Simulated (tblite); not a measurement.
## Geometry relaxation of C5H11GeNO

System: C5H11GeNO, SMILES C[C](=O)[GeH2][CH]1CNC1.
Method: GFN2-xTB geometry optimisation, gas phase (tblite 0.8.0).

It belongs to a series of runs on one base structure; here: GeH2 inserted into a C-C bond.

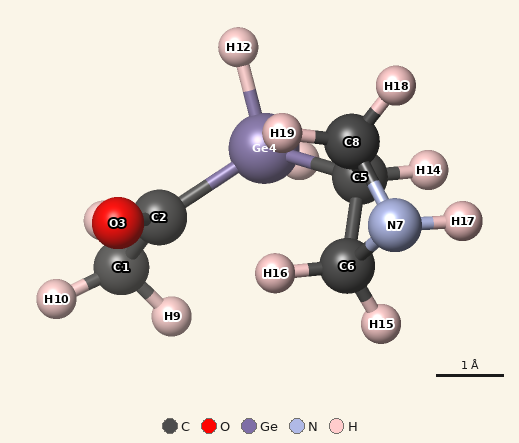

The input geometry (ball-and-stick view, seen at a tilt; atoms are numbered from 1 in the order of the input). Sticks mark near contacts. Bond lengths as drawn: C–C 1.50 to 1.52 Å, C–Ge 1.90 to 1.92 Å, C–H 1.10 to 1.12 Å, C–N 1.46 to 1.47 Å, C–O 1.22 Å, Ge–H 1.56 to 1.57 Å and H–N 1.05 Å.

**Results in brief**

| quantity | value |
| --- | --- |
| outcome | converged |
| total energy | −684.7418 eV |
| hardware | 1 CPU thread, shared host |
| wall time | 1.4 s |
| peak memory | 0.18 GiB |

**The input**
```
{"job": {"kind": "relax", "xc": "GFN2-xTB", "basis": "xTB"}, "charge": 0, "multiplicity": 1}
C      3.054900    -0.015200    -0.483300
C      1.800400     0.200500     0.304900
O      1.743900     1.226600     0.958500
Ge     0.448800    -1.130000     0.268100
C     -1.285400    -0.492200    -0.255700
C     -1.246500     0.879800    -0.916600
N     -2.567400     1.093200    -0.323500
C     -2.072600     0.267900     0.788300
H      2.781600    -0.082200    -1.549400
H      3.784800     0.808600    -0.274800
H      3.574400    -0.934300    -0.145100
H      0.392600    -1.813700     1.675300
H      0.857000    -2.270700    -0.714200
H     -1.923500    -1.188900    -0.820600
H     -1.231900     0.891700    -2.016800
H     -0.488900     1.501400    -0.387500
H     -3.251500     0.509000    -0.867700
H     -2.924900    -0.260600     1.236200
H     -1.455500     0.818400     1.531600
```

The first line tells a small driver script what to run in tblite; the rest is the geometry in Å.

Launch command:
```bash
OMP_NUM_THREADS=1 python <driver script> task.json out
```

**Log**
```
step      E/eV     max force
  0    -683.63883    2.810
  1    -683.95981    1.643
  2    -684.12322    1.701
  3    -684.19758    0.705
  4    -684.24784    0.730
  5    -684.30540    0.577
  6    -684.32492    0.533
  7    -684.36062    0.338
  8    -684.37907    0.312
  9    -684.39450    0.259
 10    -684.40699    0.234
 11    -684.41982    0.294
 12    -684.43121    0.321
 13    -684.44043    0.226
 14    -684.44685    0.188
 15    -684.45239    0.205
 16    -684.45806    0.214
 17    -684.46432    0.203
 18    -684.47116    0.194
 19    -684.47725    0.178
 20    -684.48174    0.142
 21    -684.48515    0.137
 22    -684.48830    0.124
 23    -684.49178    0.133
 24    -684.49572    0.145
 25    -684.50000    0.130
 26    -684.50431    0.167
 27    -684.50819    0.138
 28    -684.51127    0.110
 29    -684.51372    0.128
 30    -684.51596    0.163
 31    -684.51853    0.147
 32    -684.52135    0.154
 33    -684.52260    0.121
 34    -684.52398    0.089
 35    -684.52522    0.089
 36    -684.52616    0.070
 37    -684.52669    0.080
 38    -684.52700    0.073
 39    -684.52741    0.047
 40    -684.52784    0.041
 41    -684.52805    0.040
 42    -684.52836    0.040
 43    -684.52864    0.038
 44    -684.52892    0.038
 45    -684.52921    0.043
 46    -684.52949    0.037
 47    -684.52976    0.032
 48    -684.52995    0.025
 49    -684.53008    0.024
 50    -684.53021    0.032
 51    -684.53037    0.059
 52    -684.53063    0.052
 53    -684.53097    0.096
 54    -684.53150    0.074
 55    -684.53221    0.048
 56    -684.53262    0.069
 57    -684.53337    0.074
 58    -684.53406    0.101
 59    -684.53576    0.108
 60    -684.53707    0.076
 61    -684.53852    0.146
 62    -684.54003    0.100
 63    -684.53205    0.471
 64    -684.54254    0.086
 65    -684.54389    0.079
 66    -684.54435    0.434
 67    -684.54778    0.078
 68    -684.54909    0.083
 69    -684.54798    0.483
 70    -684.55264    0.097
 71    -684.55438    0.098
 72    -684.55835    0.313
 73    -684.56185    0.071
 74    -684.56420    0.081
 75    -684.56701    0.199
 76    -684.56916    0.099
 77    -684.57183    0.103
 78    -684.57469    0.152
 79    -684.57661    0.097
 80    -684.57860    0.111
 81    -684.58163    0.108
 82    -684.58382    0.103
 83    -684.58537    0.130
 84    -684.58697    0.093
 85    -684.58808    0.063
 86    -684.58915    0.049
 87    -684.58967    0.054
 88    -684.59037    0.052
 89    -684.59101    0.054
 90    -684.59157    0.047
 91    -684.59211    0.046
 92    -684.59276    0.055
 93    -684.59353    0.067
 94    -684.59438    0.071
 95    -684.59518    0.077
 96    -684.59615    0.080
 97    -684.59721    0.063
 98    -684.59819    0.061
 99    -684.59901    0.087
100    -684.59974    0.082
101    -684.60049    0.068
102    -684.60129    0.054
103    -684.60215    0.059
104    -684.60308    0.094
105    -684.60399    0.115
106    -684.60490    0.089
107    -684.60597    0.079
108    -684.60773    0.087
109    -684.60915    0.113
110    -684.61090    0.139
111    -684.61258    0.133
112    -684.61457    0.098
113    -684.61655    0.116
114    -684.61880    0.098
115    -684.62094    0.122
116    -684.62327    0.131
117    -684.62564    0.138
118    -684.62909    0.154
119    -684.63308    0.219
120    -684.63980    0.226
121    -684.64515    0.228
122    -684.65332    0.201
123    -684.65561    0.571
124    -684.66263    0.177
125    -684.66529    0.274
126    -684.67254    0.144
127    -684.67725    0.208
128    -684.68004    0.224
129    -684.68313    0.125
130    -684.68453    0.111
131    -684.68600    0.096
132    -684.68718    0.080
133    -684.68817    0.048
134    -684.68863    0.047
135    -684.68895    0.050
136    -684.68930    0.050
137    -684.68974    0.048
138    -684.69027    0.058
139    -684.69094    0.072
140    -684.69180    0.094
141    -684.69281    0.065
142    -684.69376    0.071
143    -684.69454    0.072
144    -684.69547    0.088
145    -684.69686    0.114
146    -684.69910    0.166
147    -684.70185    0.229
148    -684.70509    0.236
149    -684.70747    0.208
150    -684.71003    0.121
151    -684.71166    0.125
152    -684.71326    0.072
153    -684.71404    0.092
154    -684.71451    0.070
155    -684.71503    0.058
156    -684.71575    0.045
157    -684.71616    0.042
158    -684.71661    0.054
159    -684.71701    0.050
160    -684.71745    0.053
161    -684.71809    0.062
162    -684.71870    0.057
163    -684.71975    0.076
164    -684.72088    0.075
165    -684.72164    0.110
166    -684.72205    0.049
167    -684.72214    0.075
168    -684.72245    0.048
169    -684.72267    0.036
170    -684.72293    0.027
171    -684.72329    0.041
172    -684.72367    0.049
173    -684.72416    0.059
174    -684.72469    0.062
175    -684.72521    0.036
176    -684.72560    0.034
177    -684.72591    0.035
178    -684.72622    0.039
179    -684.72653    0.068
180    -684.72686    0.053
181    -684.72721    0.042
182    -684.72765    0.049
183    -684.72818    0.056
184    -684.72898    0.053
185    -684.72978    0.057
186    -684.73028    0.049
187    -684.73055    0.092
188    -684.73096    0.053
189    -684.73135    0.069
190    -684.73161    0.036
191    -684.73179    0.042
192    -684.73199    0.040
193    -684.73229    0.033
194    -684.73257    0.040
195    -684.73280    0.042
196    -684.73303    0.043
197    -684.73335    0.043
198    -684.73385    0.060
199    -684.73458    0.070
200    -684.73545    0.063
201    -684.73637    0.049
202    -684.73713    0.103
203    -684.73749    0.127
204    -684.73830    0.071
205    -684.73893    0.099
206    -684.73964    0.070
207    -684.74010    0.052
208    -684.74059    0.039
209    -684.74090    0.048
210    -684.74116    0.073
211    -684.74134    0.030
212    -684.74150    0.044
213    -684.74159    0.017
214    -684.74166    0.020
215    -684.74170    0.031
216    -684.74172    0.031
217    -684.74174    0.022
218    -684.74176    0.014
219    -684.74178    0.009
```

**Trajectory as extended XYZ (Å, eV, eV/Å), 6 of the 220 frames kept, from step=0 to step=219**
```
19
Properties=species:S:1:pos:R:3:forces:R:3 step=0 energy=-683.63883
C     3.0549   -0.0152   -0.4833    0.9750  -0.1290  -0.0020
C     1.8004    0.2005    0.3049    1.9540   1.9520   0.3580
O     1.7439    1.2266    0.9585   -0.7610  -0.4630   0.0670
Ge    0.4488   -1.1300    0.2681   -0.2060  -2.7650   0.4570
C    -1.2854   -0.4922   -0.2557    0.9820  -0.2150   0.1930
C    -1.2465    0.8798   -0.9166   -0.1670  -0.5090  -1.0940
N    -2.5674    1.0932   -0.3235   -0.7870   1.6250  -0.0200
C    -2.0726    0.2679    0.7883   -1.7880  -0.9080   0.3470
H     2.7816   -0.0822   -1.5494    0.3510  -0.0610   0.4170
H     3.7848    0.8086   -0.2748   -0.7570  -0.4400  -0.4470
H     3.5744   -0.9343   -0.1451   -0.5400   0.1990  -0.3910
H     0.3926   -1.8137    1.6753    0.0480   0.3120  -0.6090
H     0.8570   -2.2707   -0.7142    0.0870   0.3700   0.3850
H    -1.9235   -1.1889   -0.8206    0.2950   0.1270   0.2500
H    -1.2319    0.8917   -2.0168    0.3520   0.4180   0.3020
H    -0.4889    1.5014   -0.3875   -0.5950  -0.0410  -0.8160
H    -3.2515    0.5090   -0.8677    0.6730   0.7500   0.6510
H    -2.9249   -0.2606    1.2362    0.4140  -0.0060   0.5640
H    -1.4555    0.8184    1.5316   -0.5310  -0.2130  -0.6120
19
Properties=species:S:1:pos:R:3:forces:R:3 step=44 energy=-684.52892
C     3.1596    0.0337   -0.4558   -0.0060   0.0040   0.0090
C     1.9677    0.2718    0.4177   -0.0230  -0.0260   0.0110
O     1.8508    1.2149    1.1516   -0.0200   0.0160   0.0060
Ge    0.5253   -1.1470    0.3301   -0.0170  -0.0090   0.0000
C    -1.2628   -0.5329   -0.2942    0.0180   0.0190   0.0030
C    -1.3751    0.7811   -1.0837   -0.0070   0.0130   0.0100
N    -2.3517    1.3085   -0.1187   -0.0260  -0.0060   0.0000
C    -2.1838    0.1283    0.7441    0.0020  -0.0060  -0.0080
H     2.8221   -0.0935   -1.4837    0.0040  -0.0020  -0.0050
H     3.8768    0.8484   -0.3875    0.0000   0.0190  -0.0060
H     3.6265   -0.8994   -0.1414   -0.0040  -0.0080  -0.0140
H     0.3408   -1.7442    1.7016    0.0040  -0.0040   0.0080
H     1.0107   -2.2851   -0.5492    0.0130  -0.0160  -0.0070
H    -1.7573   -1.3611   -0.8076    0.0210   0.0300   0.0100
H    -1.7189    0.6953   -2.1182   -0.0110  -0.0090   0.0210
H    -0.4712    1.3994   -1.0629    0.0090  -0.0260  -0.0120
H    -3.2879    1.4000   -0.4980    0.0310  -0.0020   0.0050
H    -3.0966   -0.4227    0.9876    0.0040   0.0180  -0.0080
H    -1.6848    0.4137    1.6759    0.0100  -0.0060  -0.0230
19
Properties=species:S:1:pos:R:3:forces:R:3 step=88 energy=-684.59037
C     2.9226    0.2804   -0.4404   -0.0110   0.0070   0.0050
C     1.7446    0.2997    0.4870    0.0230  -0.0440   0.0140
O     1.5626    1.1503    1.3124    0.0160   0.0220   0.0310
Ge    0.4574   -1.2553    0.3462    0.0400  -0.0070   0.0170
C    -1.3392   -0.7585   -0.3439    0.0130  -0.0200   0.0190
C    -1.3019    0.5113   -1.2009   -0.0230  -0.0140   0.0020
N    -1.5102    1.2731    0.0235    0.0190   0.0220   0.0040
C    -2.0785    0.1032    0.6839    0.0110   0.0000   0.0130
H     2.5763    0.1932   -1.4694   -0.0310   0.0070   0.0120
H     3.5303    1.1745   -0.3181    0.0090   0.0010  -0.0240
H     3.5183   -0.6059   -0.2191   -0.0320   0.0140   0.0130
H     0.2586   -1.8374    1.7243    0.0030  -0.0260  -0.0170
H     1.0797   -2.3561   -0.5019   -0.0350   0.0150  -0.0120
H    -1.8839   -1.6102   -0.7472    0.0050   0.0010  -0.0290
H    -2.1313    0.5650   -1.9201   -0.0030  -0.0120  -0.0060
H    -0.3681    0.7556   -1.7152    0.0130   0.0010  -0.0250
H    -2.0922    2.1016   -0.0335   -0.0200   0.0140  -0.0220
H    -3.1719    0.0211    0.6088   -0.0080  -0.0030  -0.0170
H    -1.7831    0.0038    1.7313    0.0110   0.0210   0.0220
19
Properties=species:S:1:pos:R:3:forces:R:3 step=131 energy=-684.68600
C     2.3846    0.6180   -0.3372    0.0550   0.0060  -0.0230
C     1.5739    0.0460    0.7808    0.0140   0.0080  -0.0310
O     1.5666    0.4854    1.8995   -0.0220  -0.0190  -0.0180
Ge    0.4193   -1.5453    0.3403   -0.0010   0.0080   0.0140
C    -1.3353   -0.8194   -0.2334   -0.0030   0.0050   0.0040
C    -1.1483    0.2206   -1.3427   -0.0590  -0.0200   0.0610
N    -0.9495    1.2163   -0.2911   -0.0040  -0.0300  -0.0040
C    -1.6797    0.3771    0.6596   -0.0250   0.0380  -0.0370
H     1.7863    0.6863   -1.2438   -0.0420   0.0170   0.0850
H     2.7876    1.5938   -0.0757    0.0100  -0.0100   0.0060
H     3.2014   -0.0747   -0.5379    0.0430  -0.0150   0.0160
H     0.2128   -2.3986    1.5675    0.0170   0.0130  -0.0200
H     0.9894   -2.4316   -0.7537   -0.0100   0.0210   0.0050
H    -2.1134   -1.5650   -0.3802    0.0010  -0.0130  -0.0100
H    -2.0552    0.3679   -1.9464    0.0290   0.0070   0.0230
H    -0.2903    0.1055   -2.0109   -0.0190  -0.0110  -0.0460
H    -1.3293    2.1432   -0.4577    0.0210   0.0050  -0.0120
H    -2.7559    0.5865    0.6961   -0.0370  -0.0200   0.0180
H    -1.2749    0.3971    1.6747    0.0330   0.0120  -0.0310
19
Properties=species:S:1:pos:R:3:forces:R:3 step=175 energy=-684.72521
C     2.3102    0.7506   -0.0915    0.0050   0.0110  -0.0080
C     1.6876   -0.1150    0.9497    0.0250  -0.0160  -0.0200
O     1.8230    0.0379    2.1347    0.0120  -0.0060   0.0270
Ge    0.4625   -1.5723    0.2815    0.0120  -0.0180   0.0040
C    -1.3194   -0.7811   -0.1112    0.0190   0.0160  -0.0120
C    -1.3150   -0.0138   -1.4382   -0.0090   0.0220  -0.0050
N    -0.9818    1.1984   -0.6867   -0.0210  -0.0090  -0.0150
C    -1.4823    0.5935    0.5501   -0.0140   0.0160  -0.0100
H     1.4973    1.1770   -0.6815   -0.0030   0.0230   0.0140
H     2.9190    1.5388    0.3477   -0.0180  -0.0150  -0.0120
H     2.9153    0.1282   -0.7495   -0.0080   0.0000  -0.0060
H     0.3456   -2.6398    1.3400   -0.0160   0.0120   0.0040
H     0.9624   -2.2392   -0.9856    0.0010  -0.0040   0.0100
H    -2.1415   -1.4791    0.0364    0.0200  -0.0150  -0.0120
H    -2.2970    0.0055   -1.9289   -0.0070   0.0160   0.0300
H    -0.5582   -0.2840   -2.1820    0.0010  -0.0130   0.0340
H    -1.4478    2.0510   -0.9845    0.0230  -0.0060   0.0050
H    -2.5262    0.8375    0.7832   -0.0070  -0.0080  -0.0160
H    -0.8636    0.8152    1.4239   -0.0140  -0.0050  -0.0130
19
Properties=species:S:1:pos:R:3:forces:R:3 step=219 energy=-684.74178
C     2.1888    0.7983   -0.1101    0.0020   0.0020  -0.0030
C     1.8112   -0.2003    0.9277   -0.0030   0.0060   0.0030
O     2.2249   -0.2057    2.0571   -0.0020   0.0040   0.0020
Ge    0.4527   -1.5886    0.3751   -0.0040  -0.0050  -0.0020
C    -1.2859   -0.7688   -0.1447    0.0000   0.0030  -0.0010
C    -1.2031    0.0189   -1.4568   -0.0010  -0.0020  -0.0030
N    -0.9738    1.2319   -0.6694    0.0070   0.0040  -0.0020
C    -1.5300    0.5900    0.5235    0.0000   0.0030   0.0030
H     1.2709    1.3016   -0.4239   -0.0040   0.0030  -0.0010
H     2.9126    1.5190    0.2642    0.0040  -0.0080   0.0010
H     2.5910    0.2718   -0.9747    0.0000   0.0010  -0.0040
H     0.2532   -2.5349    1.5308    0.0000  -0.0020   0.0030
H     0.9146   -2.4229   -0.8032    0.0030  -0.0010  -0.0020
H    -2.1046   -1.4827   -0.0740    0.0000  -0.0030  -0.0010
H    -2.1443    0.0140   -2.0207    0.0010  -0.0010  -0.0010
H    -0.3796   -0.2175   -2.1371    0.0020  -0.0010  -0.0020
H    -1.4466    2.0720   -0.9889   -0.0020  -0.0010   0.0020
H    -2.5925    0.7995    0.6971   -0.0040  -0.0010   0.0020
H    -0.9694    0.8137    1.4357    0.0020  -0.0010   0.0050
```

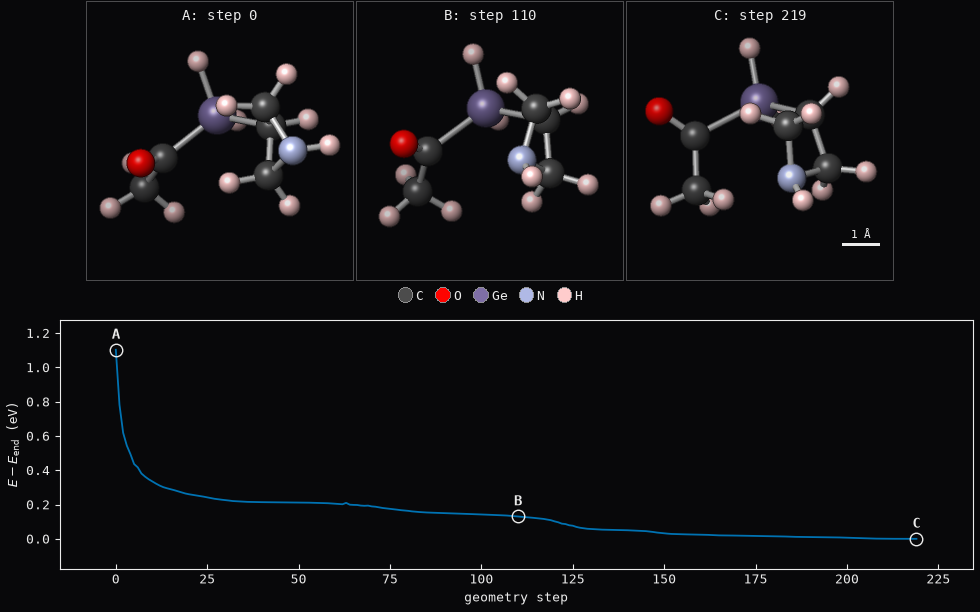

Frames of the relaxation (ball-and-stick view, seen at a tilt) above the curves, on which the letters mark them (steps are counted from 0).

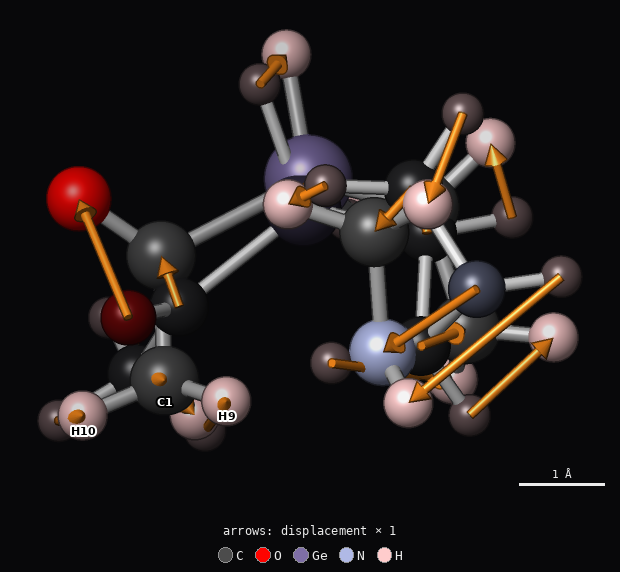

Start (faint) and end (solid) with the displacements as orange arrows, at true length (ball-and-stick view, seen at a tilt). The two geometries are laid on each other by the best rigid fit. The largest move after the best rigid fit is that of H16, 2.45 Å. By element the largest moves are H 2.45 Å, O 1.82 Å, N 1.61 Å, C 1.20 Å, Ge 0.47 Å. Distances before and after: C2–Ge4 1.897 → 2.019 Å, Ge4–C5 1.921 → 1.991 Å, Ge4–H12 1.566 → 1.507 Å, Ge4–H13 1.560 → 1.516 Å. Among the angles that change: C5–C6–H16 108.3° → 117.5°, C6–N7–H17 107.2° → 116.3°, C1–C2–O3 116.3° → 124.8°. After 219 geometry steps the energy has fallen by 1.103 eV. The largest force component goes from 2.8 to 0.008 eV/Å. (Atoms are counted from 1 in the order of the input.)

Hardware: one thread of Arm Neoverse V2. The machine was shared with other jobs.
